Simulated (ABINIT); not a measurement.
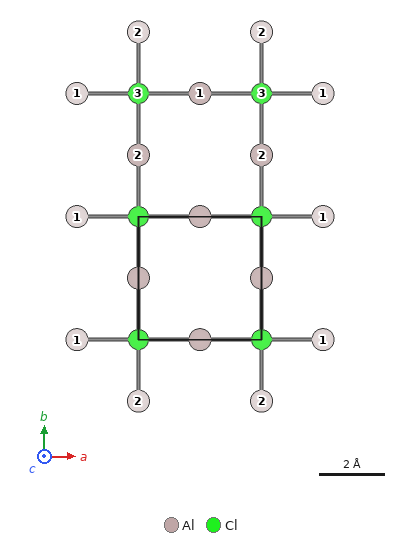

**Figure 1.** The input geometry (ball-and-stick view of the cell of the calculation, repeated 1 × 2 × 1, along the c axis; neighbours outside the cell are drawn fainter; atoms are numbered from 1 in the order of the input). An atom can appear more than once, as a periodic image. Near neighbours in the periodic cell (some may lie outside the picture): Al has 2 Cl at 1.90 Å; Cl has 4 Al at 1.90 Å.

# Run report: Al2Cl, phonons q calculation (part 1 of 3)

Al2Cl (P4mm, 3 atoms in the cell), computed with Kohn-Sham DFT of a periodic cell, LDA, PseudoDojo NC SR LDA v0.4 stringent, no spin polarisation (ABINIT 10.8.3).

The structure was built on a prototype by a generator; it need not be a known phase.

**The input**
```
# Datasets
ndtset 2

# Pseudopotentials
pp_dirpath "./"
pseudos "Al.upf, Cl.upf"

# Structure
acell 7.1605014198 7.1605014198 9.008023724
rprim
     1.0000000000     0.0000000000     0.0000000000
     0.0000000000     1.0000000000     0.0000000000
     0.0000000000     0.0000000000     1.0000000000
ntypat 2
znucl 13 17
natom 3
typat 1 1 2
xred
            1/2            0.0   0.3480306200
            0.0            1/2   0.3480306200
            0.0            0.0   0.3848475800

# Plane-wave basis
ecut 653.073270 eV

# k points
ngkpt 4 4 4
nshiftk 1
shiftk 0.5 0.5 0.5

# Exchange and correlation
ixc 7

# Bands and occupations
nband 15
occopt 3
tsmear 0.05 eV

# SCF cycle
nstep 80

# Output
prteig 0
prtebands 0
prtwf 0
prtden 0
prtpot 0

# Dataset 1: ground state
kptopt1 1
tolvrs1 1.0e-15
prtwf1 1
tolwfr1 1.0e-14
nbdbuf1 4
nline1 6

# Dataset 2: atomic displacements at q = 0.0 0.5 0.0
rfphon2 1
rfatpol2 1 3
rfdir2 1 1 1
getwfk2 1
kptopt2 3
nqpt2 1
qpt2 0.0 1/2 0.0
tolvrs2 1.0e-5
```

Hardware: 1 thread of Arm Neoverse V1, 24 GiB of memory available, shared host.

Run as:
```bash
abinit run.abi > log 2>&1
```

**What the program printed**
```
.Version 10.8.3 of ABINIT
 DATASET    1 : space group P4 m m (# 99); Bravais tP (primitive tetrag.)
================================================================================
 Values of the parameters that define the memory need for DATASET  1.
     intxc =       0    ionmov =       0      iscf =       7    lmnmax =       6
     lnmax =       6     mgfft =      40  mpssoang =       3    mqgrid =    3001
     natom =       3  nloc_mem =       1    nspden =       1   nspinor =       1
    nsppol =       1      nsym =       8    n1xccc =    2501    ntypat =       2
    occopt =       3   xclevel =       1
       mpw =        2607          nfft =       40960          nkpt =           6
================================================================================
================================================================================

 DATASET    2 : space group P4 m m (# 99); Bravais tP (primitive tetrag.)
================================================================================
 Values of the parameters that define the memory need for DATASET  2 (RF).
     intxc =       0      iscf =       7    lmnmax =       6     lnmax =       6
     mgfft =      40  mpssoang =       3    mqgrid =    3001     natom =       3
  nloc_mem =       1    nspden =       1   nspinor =       1    nsppol =       1
      nsym =       8    n1xccc =    2501    ntypat =       2    occopt =       3
   xclevel =       1
      nfft =       40960          nkpt =          64
================================================================================
================================================================================

--------------------------------------------------------------------------------
------------- Echo of variables that govern the present computation ------------
--------------------------------------------------------------------------------
 -outvars: echo values of preprocessed input variables --------
            acell      7.1605014198E+00  7.1605014198E+00  9.0080237240E+00 Bohr
              amu      2.69815390E+01  3.54527000E+01
             ecut      2.40000000E+01 Hartree
           getwfk1          0
           getwfk2          1
              ixc           7
           jdtset        1    2
                       outvar_i_n : Printing only first  50 k-points.
           kptopt1          1
           kptopt2          3
         kptrlatt        4    0    0      0    4    0      0    0    4
          kptrlen      2.86420057E+01
            natom           3
            nband1         15
            nband2         15
           nbdbuf1          4
           nbdbuf2          2
           ndtset           2
            ngfft          32      32      40
             nkpt1          6
             nkpt2         64
            nline1          6
            nline2          4
             nqpt1          0
             nqpt2          1
            nstep          80
             nsym           8
           ntypat           2
                       prtocc : prtvol=0, do not print more k-points.
           occopt           3
        optdriver1          0
        optdriver2          1
           prtden           0
        prtebands           0
           prteig           0
            prtwf1          1
            prtwf2          0
              qpt1     0.00000000E+00  0.00000000E+00  0.00000000E+00
              qpt2     0.00000000E+00  5.00000000E-01  0.00000000E+00
           rfphon1          0
           rfphon2          1
           shiftk      5.00000000E-01  5.00000000E-01  5.00000000E-01
          spgroup          99
           tolvrs1     1.00000000E-15
           tolvrs2     1.00000000E-05
           tolwfr1     1.00000000E-14
           tolwfr2     0.00000000E+00
           tsmear      1.83746611E-03 Hartree
            typat      1  1  2
                       outvars : Printing only first  50 k-points.
           xangst      1.8945870837E+00  0.0000000000E+00  1.6590065823E+00
                       0.0000000000E+00  1.8945870837E+00  1.6590065823E+00
                       0.0000000000E+00  0.0000000000E+00  1.8345071718E+00
            xcart      3.5802507099E+00  0.0000000000E+00  3.1350680816E+00
                       0.0000000000E+00  3.5802507099E+00  3.1350680816E+00
                       0.0000000000E+00  0.0000000000E+00  3.4667161308E+00
             xred      5.0000000000E-01  0.0000000000E+00  3.4803062000E-01
                       0.0000000000E+00  5.0000000000E-01  3.4803062000E-01
                       0.0000000000E+00  0.0000000000E+00  3.8484758000E-01
            znucl       13.00000   17.00000

================================================================================

 chkinp: Checking input parameters for consistency, jdtset=   1.

 chkinp: Checking input parameters for consistency, jdtset=   2.

================================================================================
== DATASET  1 ==================================================================

--- !DatasetInfo
iteration_state: {dtset: 1, }
dimensions: {natom: 3, nkpt: 6, mband: 15, nsppol: 1, nspinor: 1, nspden: 1, mpw: 2607, }
cutoff_energies: {ecut:  24.0, pawecutdg:  -1.0, }
electrons: {nelect:   1.30000000E+01, charge:   0.00000000E+00, occopt:   3.00000000E+00, tsmear:   1.83746611E-03, }
meta: {optdriver: 0, ionmov: 0, optcell: 0, iscf: 7, paral_kgb: 0, }
...

 Exchange-correlation functional for the present dataset will be:
  LDA: Perdew-Wang 92 LSD fit to Ceperley-Alder data - ixc=7
  J.P.Perdew and Y.Wang, PRB 45, 13244 (1992)

 Real(R)+Recip(G) space primitive vectors, cartesian coordinates (Bohr,Bohr^-1):
 R(1)=  7.1605014  0.0000000  0.0000000  G(1)=  0.1396550  0.0000000  0.0000000
 R(2)=  0.0000000  7.1605014  0.0000000  G(2)=  0.0000000  0.1396550  0.0000000
 R(3)=  0.0000000  0.0000000  9.0080237  G(3)=  0.0000000  0.0000000  0.1110121
 Unit cell volume ucvol=  4.6186642E+02 bohr^3
 Angles (23,13,12)=  9.00000000E+01  9.00000000E+01  9.00000000E+01 degrees

 getcut: wavevector=  0.0000  0.0000  0.0000  ngfft=  32  32  40
         ecut(hartree)=     24.000   => boxcut(ratio)=   2.01354

--- Pseudopotential description ------------------------------------------------
- pspini: atom type   1  psp file is ./Al.upf
  13.00000   3.00000  180309                  znucl, zion, pspdat
12 -1012 2 -1 1854                            pspcod,pspxc,lmax,lloc,mmax
     nproj     2     2     2

- pspini: atom type   2  psp file is ./Cl.upf
  17.00000   7.00000  180309                  znucl, zion, pspdat
12 -1012 2 -1 1016                            pspcod,pspxc,lmax,lloc,mmax
     nproj     2     2     2

   1.30440153E+02                                ecore*ucvol(ha*bohr**3)
--------------------------------------------------------------------------------

================================================================================

--- !BeginCycle
iteration_state: {dtset: 1, }
solver: {iscf: 7, nstep: 80, nline: 6, wfoptalg: 0, }
tolerances: {tolwfr: 1.00E-14, tolvrs: 1.00E-15, }
...

     iter   Etot(hartree)      deltaE(h)  residm     vres2
 ETOT  1  -20.754318916937    -2.075E+01 1.039E-02 8.015E+01
 ETOT  2  -20.779173638274    -2.485E-02 7.067E-07 5.368E+00
 ETOT  3  -20.780226296293    -1.053E-03 3.416E-05 1.069E+00
 ETOT  4  -20.780379621916    -1.533E-04 4.950E-06 7.237E-02
 ETOT  5  -20.780388307540    -8.686E-06 4.132E-07 2.136E-03
 ETOT  6  -20.780388587239    -2.797E-07 1.875E-08 2.094E-05
 ETOT  7  -20.780388589082    -1.843E-09 7.545E-11 1.775E-06
 ETOT  8  -20.780388589227    -1.450E-10 8.179E-12 1.786E-07
 ETOT  9  -20.780388589253    -2.525E-11 1.960E-12 1.143E-08
 ETOT 10  -20.780388589257    -4.103E-12 2.494E-13 8.174E-10
 ETOT 11  -20.780388589256     6.999E-13 9.315E-15 3.995E-11
 ETOT 12  -20.780388589257    -9.663E-13 9.115E-15 7.327E-13
 ETOT 13  -20.780388589257     3.340E-13 9.169E-15 1.638E-14
 ETOT 14  -20.780388589257    -1.990E-13 9.177E-15 1.411E-15
 ETOT 15  -20.780388589257     3.162E-13 9.179E-15 3.067E-17

 At SCF step   15  max residual=  9.18E-15 < tolwfr=  1.00E-14 AND vres2   =  3.07E-17 < tolvrs=  1.00E-15 =>converged.

 Cartesian components of stress tensor (hartree/bohr^3)
  sigma(1 1)= -2.40651548E-03  sigma(3 2)=  0.00000000E+00
  sigma(2 2)= -2.40651548E-03  sigma(3 1)=  0.00000000E+00
  sigma(3 3)=  8.31929147E-05  sigma(2 1)=  0.00000000E+00

--- !ResultsGS
iteration_state: {dtset: 1, }
comment   : Summary of ground state results
lattice_vectors:
- [  7.1605014,   0.0000000,   0.0000000, ]
- [  0.0000000,   7.1605014,   0.0000000, ]
- [  0.0000000,   0.0000000,   9.0080237, ]
lattice_lengths: [   7.16050,    7.16050,    9.00802, ]
lattice_angles: [ 90.000,  90.000,  90.000, ] # degrees, (23, 13, 12)
lattice_volume:   4.6186642E+02
convergence: {deltae:  3.162E-13, res2:  3.067E-17, residm:  9.179E-15, diffor: null, }
etotal    :  -2.07803886E+01
entropy   :   0.00000000E+00
fermie    :   1.62574386E-01
cartesian_stress_tensor: # hartree/bohr^3
- [ -2.40651548E-03,   0.00000000E+00,   0.00000000E+00, ]
- [  0.00000000E+00,  -2.40651548E-03,   0.00000000E+00, ]
- [  0.00000000E+00,   0.00000000E+00,   8.31929147E-05, ]
pressure_GPa:   4.6386E+01
xred      :
- [  5.0000E-01,   0.0000E+00,   3.4803E-01, Al]
- [  0.0000E+00,   5.0000E-01,   3.4803E-01, Al]
- [  0.0000E+00,   0.0000E+00,   3.8485E-01, Cl]
cartesian_forces: # hartree/bohr
- [ -0.00000000E+00,  -0.00000000E+00,  -3.10383421E-02, ]
- [ -0.00000000E+00,  -0.00000000E+00,  -3.10383421E-02, ]
- [ -0.00000000E+00,  -0.00000000E+00,   6.20766842E-02, ]
force_length_stats: {min:   3.10383421E-02, max:   6.20766842E-02, mean:   4.13844562E-02, }
...

 Integrated electronic density in atomic spheres:
 ------------------------------------------------
 Atom  Sphere_radius  Integrated_density
    1        2.00000          1.26972023
    2        2.00000          1.26972023
    3        2.00000          5.61795461
================================================================================

 ----iterations are completed or convergence reached----

 Mean square residual over all n,k,spin=   46.134E-16; max=  91.794E-16
 reduced coordinates (array xred) for    3 atoms
       0.500000000000      0.000000000000      0.348030620000
       0.000000000000      0.500000000000      0.348030620000
       0.000000000000      0.000000000000      0.384847580000
 rms dE/dt=  2.2829E-01; max dE/dt=  2.7959E-01; dE/dt below (all hartree)
    1       0.000000000000      0.000000000000      0.279594319360
    2       0.000000000000      0.000000000000      0.279594319360
    3       0.000000000000      0.000000000000     -0.559188047023

 cartesian coordinates (angstrom) at end:
    1      1.89458708371306     0.00000000000000     1.65900658230695
    2      0.00000000000000     1.89458708371306     1.65900658230695
    3      0.00000000000000     0.00000000000000     1.83450717182558

 cartesian forces (hartree/bohr) at end:
    1     -0.00000000000000    -0.00000000000000    -0.03103834211527
    2     -0.00000000000000    -0.00000000000000    -0.03103834211527
    3     -0.00000000000000    -0.00000000000000     0.06207668423054
 frms,max,avg= 2.5342700E-02 6.2076684E-02   0.000E+00  0.000E+00 -2.190E-08 h/b

 cartesian forces (eV/Angstrom) at end:
    1     -0.00000000000000    -0.00000000000000    -1.59605572368709
    2     -0.00000000000000    -0.00000000000000    -1.59605572368709
    3     -0.00000000000000    -0.00000000000000     3.19211144737419
 frms,max,avg= 1.3031740E+00 3.1921114E+00   0.000E+00  0.000E+00 -1.126E-06 e/A
 length scales=  7.160501419800  7.160501419800  9.008023724000 bohr
              =  3.789174167426  3.789174167426  4.766840866780 angstroms
 Fermi (or HOMO) energy (hartree) =   0.16257   Average Vxc (hartree)=  -0.30873
 Eigenvalues (hartree) for nkpt=   6  k points:
 kpt#   1, nband= 15, wtk=  0.12500, kpt=  0.1250  0.1250  0.1250 (reduced coord)
  -0.64772   -0.24929   -0.24669   -0.16428    0.01437    0.14799    0.18711    0.20493
   0.24715    0.26626    0.35878    0.36140    0.38404    0.42980    0.48585
      occupation numbers for kpt#   1
   2.00000    2.00000    2.00000    2.00000    2.00000    1.99929    0.00000    0.00000
   0.00000    0.00000    0.00000    0.00000    0.00000    0.00000    0.00000
 prteigrs : prtvol=0 or 1, do not print more k-points.

--- !EnergyTerms
iteration_state     : {dtset: 1, }
comment             : Components of total free energy in Hartree
kinetic             :  8.30444594922283E+00
hartree             :  6.90385138745087E+00
xc                  : -6.93990533789216E+00
Ewald energy        : -1.15052947323845E+01
psp_core            :  2.82419648133982E-01
local_psp           : -2.11659356479439E+01
non_local_psp       :  3.34067722673107E+00
internal            : -2.07797415066818E+01
'-kT*entropy'       : -6.47082574817295E-04
total_energy        : -2.07803885892566E+01
total_energy_eV     : -5.65463180243838E+02
band_energy         : -2.14032471648384E+00
...

 Cartesian components of stress tensor (hartree/bohr^3)
  sigma(1 1)= -2.40651548E-03  sigma(3 2)=  0.00000000E+00
  sigma(2 2)= -2.40651548E-03  sigma(3 1)=  0.00000000E+00
  sigma(3 3)=  8.31929147E-05  sigma(2 1)=  0.00000000E+00

-Cartesian components of stress tensor (GPa)         [Pressure=  4.6386E+01 GPa]
- sigma(1 1)= -7.08021300E+01  sigma(3 2)=  0.00000000E+00
- sigma(2 2)= -7.08021300E+01  sigma(3 1)=  0.00000000E+00
- sigma(3 3)=  2.44762005E+00  sigma(2 1)=  0.00000000E+00

================================================================================
== DATASET  2 ==================================================================

--- !DatasetInfo
iteration_state: {dtset: 2, }
dimensions: {natom: 3, nkpt: 64, mband: 15, nsppol: 1, nspinor: 1, nspden: 1, mpw: 2607, }
cutoff_energies: {ecut:  24.0, pawecutdg:  -1.0, }
electrons: {nelect:   1.30000000E+01, charge:   0.00000000E+00, occopt:   3.00000000E+00, tsmear:   1.83746611E-03, }
meta: {optdriver: 1, rfphon: 1, }
...

 mkfilename : getwfk/=0, take file _WFK from output of DATASET   1.

 Exchange-correlation functional for the present dataset will be:
  LDA: Perdew-Wang 92 LSD fit to Ceperley-Alder data - ixc=7
  J.P.Perdew and Y.Wang, PRB 45, 13244 (1992)

 Real(R)+Recip(G) space primitive vectors, cartesian coordinates (Bohr,Bohr^-1):
 R(1)=  7.1605014  0.0000000  0.0000000  G(1)=  0.1396550  0.0000000  0.0000000
 R(2)=  0.0000000  7.1605014  0.0000000  G(2)=  0.0000000  0.1396550  0.0000000
 R(3)=  0.0000000  0.0000000  9.0080237  G(3)=  0.0000000  0.0000000  0.1110121
 Unit cell volume ucvol=  4.6186642E+02 bohr^3
 Angles (23,13,12)=  9.00000000E+01  9.00000000E+01  9.00000000E+01 degrees
 setup1 : take into account q-point for computing boxcut.

 getcut: wavevector=  0.0000  0.5000  0.0000  ngfft=  32  32  40
         ecut(hartree)=     24.000   => boxcut(ratio)=   1.96312

--- Pseudopotential description ------------------------------------------------
- pspini: atom type   1  psp file is ./Al.upf
  13.00000   3.00000  180309                  znucl, zion, pspdat
12 -1012 2 -1 1854                            pspcod,pspxc,lmax,lloc,mmax
     nproj     2     2     2

- pspini: atom type   2  psp file is ./Cl.upf
  17.00000   7.00000  180309                  znucl, zion, pspdat
12 -1012 2 -1 1016                            pspcod,pspxc,lmax,lloc,mmax
     nproj     2     2     2

--------------------------------------------------------------------------------

 ==>  initialize data related to q vector <==

 The list of irreducible perturbations for this q vector is:
    1)    idir= 1    ipert=   1
    2)    idir= 2    ipert=   1
    3)    idir= 3    ipert=   1
    4)    idir= 1    ipert=   2
    5)    idir= 2    ipert=   2
    6)    idir= 3    ipert=   2
    7)    idir= 1    ipert=   3
    8)    idir= 2    ipert=   3
    9)    idir= 3    ipert=   3

================================================================================

--------------------------------------------------------------------------------
 Perturbation wavevector (in red.coord.)   0.000000  0.500000  0.000000
 Perturbation : displacement of atom   1   along direction   1
 The set of symmetries contains only one element for this perturbation.
 symkpt : not enough symmetry to change the number of k points.
```

The ABINIT run behind this needed 5.3 min of wall time on one thread of Arm Neoverse V1. The machine was shared with other jobs, which can slow a run.
